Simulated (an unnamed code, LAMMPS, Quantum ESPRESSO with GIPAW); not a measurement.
# P8Al6CaO30: from melt to NMR spectrum, part 3 of 3

LAMMPS, the unnamed code and Quantum ESPRESSO with GIPAW; PBE.

So far. Step 3 (Electric field gradients): The largest coupling is 9.6 MHz, on O35 (bridging P-O-P).

## (5) GIPAW: job nmr

Level of this step: DFT, PBE, plane-wave PAW (pslibrary 1.0.0 recipes), scalar-relativistic, GIPAW shieldings (Quantum ESPRESSO with GIPAW).

Linear response to a magnetic field of long wavelength gives the induced current, and from it the shielding tensor of every atom at once.

nmr.in reads:

```
&inputgipaw
  job = 'nmr'
  prefix = 'x'
  tmp_dir = './tmp/'
  restart_mode = 'from_scratch'
  verbosity = 'low'
  q_gipaw = 0.01
  spline_ps = .true.
  conv_threshold = 1.0d-12
  use_nmr_macroscopic_shape = .false.
  pawproj(1) = .true.
  pawproj(2) = .true.
  pawproj(3) = .true.
  pawproj(4) = .true.
/
```

Started as:

```sh
> mpirun -np 4 gipaw.x -in nmr.in > nmr.out
```

Log:

```text
[banner, memory and clock lines left out]
[a note of our patched build left out]

     Parallelizing q-star over 1 images

     IMPORTANT: XC functional enforced from input :
     Exchange-correlation= PBE
                           (   1   4   3   4   0   0   0)
     Any further DFT definition will be discarded
     Please, verify this is what you really want

     Check: negative core charge=   -0.000003
[...]
projs nearly linearly dependent: l=0  n1,n2= 1, 2  s=  0.99170024
[...]
alpha_pv=     75.4818 eV

     spline_ps is .false., expect some extrapolation errors

     q-space interpolation up to    60.00 Rydberg

     GIPAW job: nmr
     NMR macroscopic correction: no
[...]
Computing the magnetic susceptibility     isolve=0    ethr=  0.1000E-11
     Starting from scratch
     k-point #    1 of     1      pool #  1

     End of magnetic susceptibility calculation

     f-sum rule (1st term):
          -235.8281          0.0470          0.1040
             0.0461       -235.8313          0.0453
             0.1039          0.0452       -235.8555

     f-sum rule (2nd term):
            -5.8026          0.0018         -0.0014
             0.0027         -5.7946          0.0013
            -0.0015          0.0009         -5.7813

     f-sum rule (should be  -241.6179):
          -241.6307          0.0489          0.1026
             0.0488       -241.6259          0.0465
             0.1024          0.0460       -241.6369

[... susceptibilities left out ...]
     Contributions to the NMR chemical shifts: -------------------------------

     Macroscopic shape contribution in ppm:                    0.00
             0.0000          0.0000          0.0000
             0.0000          0.0000          0.0000
             0.0000          0.0000          0.0000

     Core contribution in ppm:

     Atom  1  P   pos: (  0.872236  0.812541  0.740520)  core sigma:         908.79
     Atom  2  P   pos: (  0.339781  0.595560  0.442516)  core sigma:         908.79
     Atom  3  P   pos: (  0.205842  0.105483  0.208055)  core sigma:         908.79
     Atom  4  P   pos: (  0.396669 -0.018343  0.699461)  core sigma:         908.79
     Atom  5  P   pos: (  0.579728  0.235290  0.879709)  core sigma:         908.79
     Atom  6  P   pos: (  0.833407  0.609034  0.158586)  core sigma:         908.79
     Atom  7  P   pos: (  0.712247  0.117717  0.188538)  core sigma:         908.79
     Atom  8  P   pos: (  0.868549  0.293864  0.691022)  core sigma:         908.79
     Atom  9  Al  pos: (  0.166340  0.476918  0.124341)  core sigma:         766.76
     Atom 10  Al  pos: (  0.676728  0.429171  0.413470)  core sigma:         766.76
     Atom 11  Al  pos: (  0.133484  0.571747  0.778572)  core sigma:         766.76
     Atom 12  Al  pos: (  0.457246  0.960104  0.397452)  core sigma:         766.76
     Atom 13  Al  pos: (  0.933388  0.949821  0.055597)  core sigma:         766.76
     Atom 14  Al  pos: (  0.064480  0.046843  0.544399)  core sigma:         766.76
     Atom 15  Ca  pos: (  0.509818  0.652391  0.872914)  core sigma:        1265.05
     Atom 16  O   pos: (  0.230990  0.566154  0.302759)  core sigma:         271.07
     Atom 17  O   pos: (  0.509509  0.000879  0.559070)  core sigma:         271.07
     Atom 18  O   pos: (  0.624558  1.004384  0.283943)  core sigma:         271.07
     Atom 19  O   pos: (  0.783735  0.580412  0.332118)  core sigma:         271.07
     Atom 20  O   pos: (  0.714163  0.249307  0.309259)  core sigma:         271.07
[...]
Atom 45  O   pos: (  0.405374  0.764539  0.425167)  core sigma:         271.07

     Bare contribution in ppm:

     Atom  1  P   pos: (  0.872236  0.812541  0.740520)  bare sigma:         -39.20
[...]
Atom  2  P   pos: (  0.339781  0.595560  0.442516)  bare sigma:         -37.89
[...]
Atom 21  O   pos: (  0.762646  0.405026  0.600526)  Total sigma:         179.07
[...]
O      21    anisotropy:     79.84    eta:    0.3788
[...]
Atom 22  O   pos: (  0.477716  0.476747  0.440049)  Total sigma:         188.59
[...]
O      22    anisotropy:    104.25    eta:    0.1163
[...]
Atom 23  O   pos: (  0.239094  0.061753  0.658606)  Total sigma:         176.75
[...]
O      23    anisotropy:     97.95    eta:    0.1641
[...]
Atom 24  O   pos: (  0.218834  0.277479  0.158641)  Total sigma:         191.21
[...]
O      24    anisotropy:     98.75    eta:    0.1040
[...]
Atom 25  O   pos: (  0.353077  0.863823  0.794827)  Total sigma:         130.10
[...]
O      25    anisotropy:    105.46    eta:    0.4079
[...]
Atom 26  O   pos: (  0.862606  0.081202  0.100665)  Total sigma:         168.14
[...]
O      26    anisotropy:     79.57    eta:    0.0604
[...]
Atom 27  O   pos: (  0.005276  0.400641  0.776495)  Total sigma:         175.58
[...]
O      27    anisotropy:     91.90    eta:    0.1588
[...]
Atom 28  O   pos: (  0.962079  0.485677  0.117971)  Total sigma:         179.24
[...]
O      28    anisotropy:     95.71    eta:    0.2287
[...]
Atom 29  O   pos: (  0.508046  0.384171  0.830353)  Total sigma:         136.20
[...]
O      29    anisotropy:    102.12    eta:    0.1865
[...]
Atom 30  O   pos: (  0.990397  0.685470  0.791438)  Total sigma:         173.56
[...]
O      30    anisotropy:    101.87    eta:    0.1196
[...]
Atom 31  O   pos: (  0.924426  0.159938  0.589817)  Total sigma:         176.24
[...]
O      31    anisotropy:     89.05    eta:    0.2811
[...]
Atom 32  O   pos: (  0.364512  0.041944  0.264418)  Total sigma:         175.01
[...]
O      32    anisotropy:    108.41    eta:    0.2079
[...]
Atom 33  O   pos: (  0.754817  0.211499  0.821133)  Total sigma:         126.58
[...]
O      33    anisotropy:     84.61    eta:    0.1518
[...]
Atom 34  O   pos: (  0.252636  0.578064  0.601515)  Total sigma:         190.10
[...]
O      34    anisotropy:    100.02    eta:    0.1343
[...]
Atom 35  O   pos: (  0.481242  0.086064  0.836383)  Total sigma:         140.48
[...]
O      35    anisotropy:    123.03    eta:    0.1123
[...]
Atom 36  O   pos: (  0.125233  1.047284  0.092296)  Total sigma:         180.63
[...]
O      36    anisotropy:     76.63    eta:    0.0499
[...]
Atom 37  O   pos: (  0.886248  0.949860  0.864124)  Total sigma:         172.61
[...]
O      37    anisotropy:     91.85    eta:    0.1401
[...]
Atom 38  O   pos: (  0.691444  0.594285  0.052531)  Total sigma:         126.44
[...]
O      38    anisotropy:    166.08    eta:    0.0456
[...]
Atom 39  O   pos: (  0.245582  0.563919  0.950354)  Total sigma:         219.78
[...]
O      39    anisotropy:     56.36    eta:    0.8521
[...]
Atom 40  O   pos: (  0.089869  0.086996  0.345469)  Total sigma:         173.37
[...]
O      40    anisotropy:    101.67    eta:    0.2002
[...]
Atom 41  O   pos: (  0.906656  0.775866  0.157590)  Total sigma:         184.61
[...]
O      41    anisotropy:     97.56    eta:    0.0613
[...]
Atom 42  O   pos: (  0.705979  0.755332  0.724955)  Total sigma:         131.37
[...]
O      42    anisotropy:    116.72    eta:    0.1598
[...]
Atom 43  O   pos: (  0.936646  0.881100  0.583416)  Total sigma:         175.73
[...]
O      43    anisotropy:     88.45    eta:    0.0051
[...]
Atom 44  O   pos: (  0.591221  0.187223  0.058023)  Total sigma:         133.75
[...]
O      44    anisotropy:    100.67    eta:    0.0573
[...]
Atom 45  O   pos: (  0.405374  0.764539  0.425167)  Total sigma:         191.52
[...]
O      45    anisotropy:    107.31    eta:    0.0535
[...]
```

This build of gipaw.x prints that it isn't audited and that its numbers are no references by themselves.

The f-sum rule, a check on cutoff and mesh, is missed by at most 0.019 electrons on its diagonal, or 4.2e-4 an atom. Its off-diagonal terms don't vanish on a single k-point.

## (6) Sites, surroundings and shifts

To read the numbers as a spectroscopist would, each atom is sorted by its first and second neighbours.

Shifts follow from reference lines fitted to measured solids with this functional and these files. 31P: δ = (280.8 − σ) / 1.327, zero at 85 % H3PO4, fitted to 6 measured sites in AlPO4, BPO4, CaHPO4·2H2O, GaPO4, Li3PO4 and NH4H2PO4, with a scatter of 0.93 ppm (standard error over the points kept); 27Al: δ = (560.1 − σ) / 0.902, zero at aqueous Al3+, fitted to 7 measured sites in Al2O3, Al2PO4(OH)3, Al2SiO5, AlOOH, AlPO4 and Na2Al2B2O7, with a scatter of 4.0 ppm (standard error over the points kept). Those crystals were relaxed in atoms and cell by the unnamed code on the PAW set used for this model (soft_1). The σ that goes into the lines is σ_iso plus the shape term of a spherical sample, 7.1 ppm here. No line is used for 43Ca: fewer than four measured compounds were at hand. Of the shifts, some of 31P (fitted from -29.55 to 10.8 ppm) lie beyond the fitted range, where the error can exceed the scatter.

The shieldings hold no macroscopic shape term. Neighbours count within bond cut-offs, each next neighbour once, also across a shared edge; Qn counts bridges to any network cation, and angles are those at anions between two network cations; modifiers count anions within a fixed reach (Li 2.6, Na and Ca 3.0, Sr 3.2, Ba 3.4, K 3.45 Å to O), and bonds to H stay out of an anion's mean; (×n) marks like atoms. Qn is a tetrahedron with n bridging anions; a number in brackets is a coordination number. C_Q is for 27Al, 17O and 43Ca.

```tsv
atom	surroundings	further	mean bond (Å)	bridge angle (°)	σ_iso (ppm)	span (ppm)	δ_iso (ppm)	C_Q (MHz)	η_Q
P1	Q3	next 3 Al	1.548	141	297.9	137.8	-18.3	-	-
P2	Q4	next 4 Al	1.548	164	319.7	39.0	-34.7	-	-
P3	Q4	next 4 Al	1.538	147	307.1	43.8	-25.2	-	-
P4	Q3	next 2 Al, 1 P	1.555	140	307.5	208.9	-25.5	-	-
P5	Q3	next 3 P	1.553	141	338.6	224.6	-48.9	-	-
P6	Q3	next 3 Al	1.547	140	299.8	79.7	-19.7	-	-
P7	Q4	next 3 Al, 1 P	1.551	143	314.8	129.8	-31.0	-	-
P8	Q4	next 3 Al, 1 P	1.545	143	317.2	131.2	-32.8	-	-
Al9	Al[4]	next 1 Al, 3 P	1.775	146	516.3	63.8	40.6	8.19	0.84
Al10	Al[4]	next 4 P	1.764	147	520.6	39.4	35.8	5.93	0.73
Al11	Al[4]	next 1 Al, 3 P	1.782	150	519.6	78.5	36.9	-9.06	0.68
Al12	Al[4]	next 4 P	1.754	146	518.7	30.1	37.9	-6.53	0.55
Al13	Al[4]	next 4 P	1.763	137	511.8	35.1	45.6	7.74	0.70
Al14	Al[4]	next 4 P	1.753	142	514.0	30.1	43.2	-4.75	0.51
Ca15	Ca[5]	-	2.325	-	1110	86	-	-5.30	0.21
O16	bridging Al-O-P	-	1.660	157	184.8	-	-	-7.39	0.09
O17	bridging Al-O-P	-	1.654	127	164.7	-	-	-6.31	0.53
O18	bridging Al-O-P	-	1.650	131	168.3	-	-	-6.89	0.04
O19	bridging Al-O-P	-	1.642	130	172.4	-	-	-6.26	0.36
O20	bridging Al-O-P	-	1.662	164	186.9	-	-	-7.68	0.11
O21	bridging Al-O-P	-	1.644	141	179.1	-	-	-6.76	0.12
O22	bridging Al-O-P	-	1.657	152	188.6	-	-	-7.57	0.06
O23	bridging Al-O-P	-	1.666	145	176.7	-	-	-7.22	0.34
O24	bridging Al-O-P	-	1.657	160	191.2	-	-	-7.37	0.16
O25	non-bridging P-O	near 1 Ca	1.492	-	130.1	-	-	-5.61	0.14
O26	bridging Al-O-P	-	1.668	137	168.1	-	-	-6.86	0.21
O27	bridging Al-O-P	-	1.670	144	175.6	-	-	-7.06	0.30
O28	bridging Al-O-P	-	1.665	144	179.2	-	-	-7.23	0.17
O29	non-bridging P-O	near 1 Ca	1.471	-	136.2	-	-	-5.38	0.19
O30	bridging Al-O-P	-	1.637	160	173.6	-	-	-7.10	0.15
O31	bridging Al-O-P	-	1.630	151	176.2	-	-	-6.68	0.07
O32	bridging Al-O-P	-	1.640	155	175.0	-	-	-6.96	0.14
O33	bridging P-O-P	-	1.610	136	126.6	-	-	-9.39	0.20
O34	bridging Al-O-P	-	1.687	174	190.1	-	-	-8.02	0.10
O35	bridging P-O-P	-	1.603	148	140.5	-	-	-9.61	0.16
O36	bridging Al-O-P	-	1.652	125	180.6	-	-	-6.49	0.36
O37	bridging Al-O-P	-	1.662	139	172.6	-	-	-6.84	0.16
O38	non-bridging P-O	near 1 Ca	1.517	-	126.4	-	-	-5.76	0.09
O39	bridging Al-O-Al	near 1 Ca	1.754	122	219.8	-	-	-3.47	0.90
O40	bridging Al-O-P	-	1.643	147	173.4	-	-	-6.78	0.12
O41	bridging Al-O-P	-	1.645	147	184.6	-	-	-7.06	0.07
O42	non-bridging P-O	near 1 Ca	1.506	-	131.4	-	-	-5.76	0.06
O43	bridging Al-O-P	-	1.648	124	175.7	-	-	-6.18	0.35
O44	bridging P-O-P	-	1.607	139	133.8	-	-	-9.45	0.28
O45	bridging Al-O-P	-	1.648	173	191.5	-	-	-7.76	0.10
```

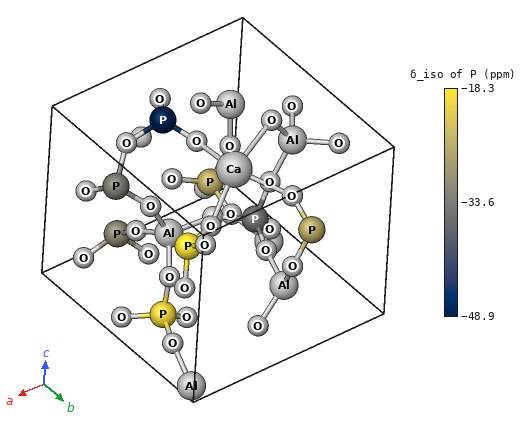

The P atoms coloured by δ_iso. Bonds to atoms that aren't drawn are left out. Some periodic images of atoms are drawn too.

Gathered by surroundings (P_Q = |C_Q| (1 + η²/3)^½):

```tsv
nucleus	surroundings	atoms	scale	mean (ppm)	range (ppm)	mean P_Q (MHz)
31P	Q3	4	δ_iso	-28.1	-48.9 to -18.3	-
31P	Q4	4	δ_iso	-30.9	-34.7 to -25.2	-
27Al	Al[4]	6	δ_iso	40.0	35.8 to 45.6	7.57
17O	non-bridging P-O	4	σ_iso	131.0	126.4 to 136.2	5.64
17O	bridging P-O-P	3	σ_iso	133.6	126.6 to 140.5	9.56
17O	bridging Al-O-P	22	σ_iso	178.6	164.7 to 191.5	7.08
17O	bridging Al-O-Al	1	σ_iso	219.8	-	3.91
43Ca	Ca[5]	1	σ_iso	1110	-	5.34
```

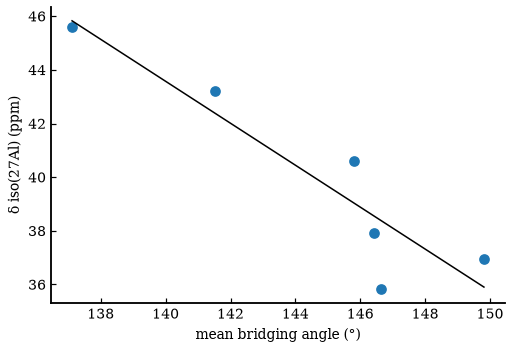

δ_iso of the Al[4] sites against their mean bridging angle, with a straight-line fit.

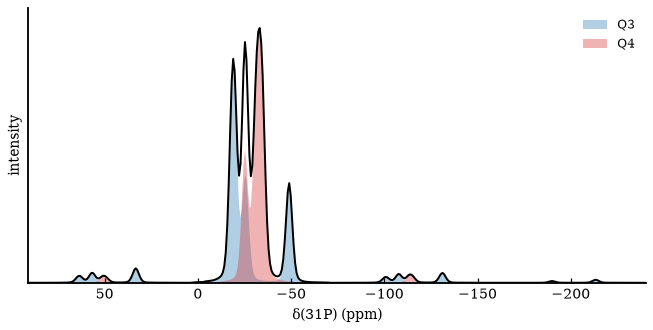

Simulated spectrum: 31P MAS at 10 kHz, 7.05 T (121.6 MHz), lines broadened by 4 ppm; rigid lattice, with dipolar and J couplings left out. Well-separated maxima, weaker and overlapping ones left out (ppm: height): 33: 0.06, -19: 0.88, -25: 0.94, -33: 1.00, -49: 0.39. Spinning sidebands lie 82 ppm apart.

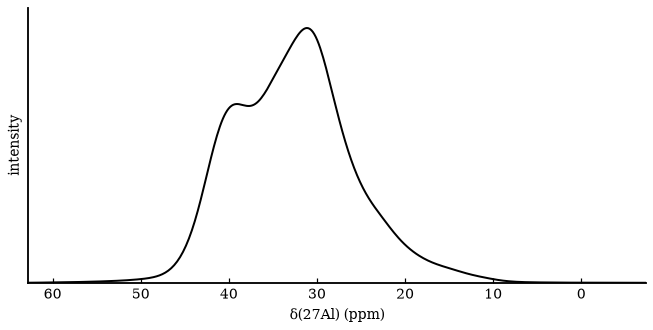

Simulated spectrum: 27Al fast MAS, 20 T (222.1 MHz), central transition to second order, lines broadened by 4 ppm; rigid lattice, with dipolar and J couplings and satellite transitions left out. Well-separated maxima, weaker and overlapping ones left out (ppm: height): 31.1: 1.00.

## (7) Results

| Item | Value |
| --- | --- |
| non-bridging anions per network cation | 0.29 |
| 31P in Q3 | 4 atoms, mean δ_iso -28.1 ppm |
| 31P in Q4 | 4 atoms, mean δ_iso -30.9 ppm |
| 27Al, Al with 4 neighbours | 6 atoms, mean δ_iso 40.0 ppm, mean P_Q 7.57 MHz |
| 17O, non-bridging P-O | 4 atoms, mean σ_iso 131.0 ppm, mean P_Q 5.64 MHz |
| 17O, bridging P-O-P | 3 atoms, mean σ_iso 133.6 ppm, mean P_Q 9.56 MHz |
| 17O, bridging Al-O-P | 22 atoms, mean σ_iso 178.6 ppm, mean P_Q 7.08 MHz |
| 17O, bridging Al-O-Al | 1 atom, mean σ_iso 219.8 ppm, mean P_Q 3.91 MHz |
| 43Ca, Ca with 5 neighbours | 1 atom, mean σ_iso 1110 ppm, mean P_Q 5.34 MHz |

What this shows: The 45 atoms fall into 8 classes of surroundings; 31P covers δ_iso -48.9 to -18.3 ppm over Q3 and Q4. The mean 31P shift doesn't fall clearly at every step from Q3 to Q4 here (-2.8 ppm per bridge), as the usual order would have it; the next neighbours differ from site to site, which moves the shift too. Within Q3, each Al among the next neighbours moves the 31P shift by about +10 ppm (correlation +0.99 over 4 atoms). Non-bridging oxygens have smaller couplings than bridging ones (mean P_Q 5.6 against 7.2 MHz), as their bonds to the modifiers are more ionic. Over the 6 sites of class Al[4], δ_iso falls with the mean bridging angle, by 0.78 ppm for each degree (correlation -0.92; few points, so a rough guide). The cell grew by 3.4 % in volume. The shares of structural units belong to this one small cell, cooled at 10 K/ps, and are not those of a real glass; strain and the lack of motion tend to raise C_Q of tetrahedral and modifier sites. In tests on four oxide crystals this set-up gave field gradients 4 to 9 % above those of a second PAW code at oxygen, and 6 % below at Al in corundum. Semilocal functionals place the empty d states of Ca too low, which deshields neighbouring O and F too much. The response used a single k-point, (¼, ¼, ¼). In tests on three oxide cells of about 25 atoms that left errors of 1 to 3.5 ppm on Si and Al, under 1 ppm on B, Li and H and 5 to 12 ppm on O (r.m.s., against a shifted 2×2×2 mesh); other nuclei were not tested. Spans missed by up to 10 ppm on Si and Al and by tens of ppm on O, so none are given for anions.

[Banner, clock, file and message-heading lines were taken out of the pw.x and gipaw.x logs.]

[Logs are printed without paths, hosts, clocks, repeated set-up lines and the standing remarks that a program may print on its own settings, such as how far it seeks lower states.]

[Hosts, paths, dates, database ids (printed as entryN), source tags and the programs' standing remarks are cut or masked in the printed files.]

[Where a shifted k mesh is named, it is that of the shielding runs; field gradients and relaxations by the unnamed code can have run on the unshifted mesh.]

[This study's Quantum ESPRESSO runs used a patched development version (8.0dev).]
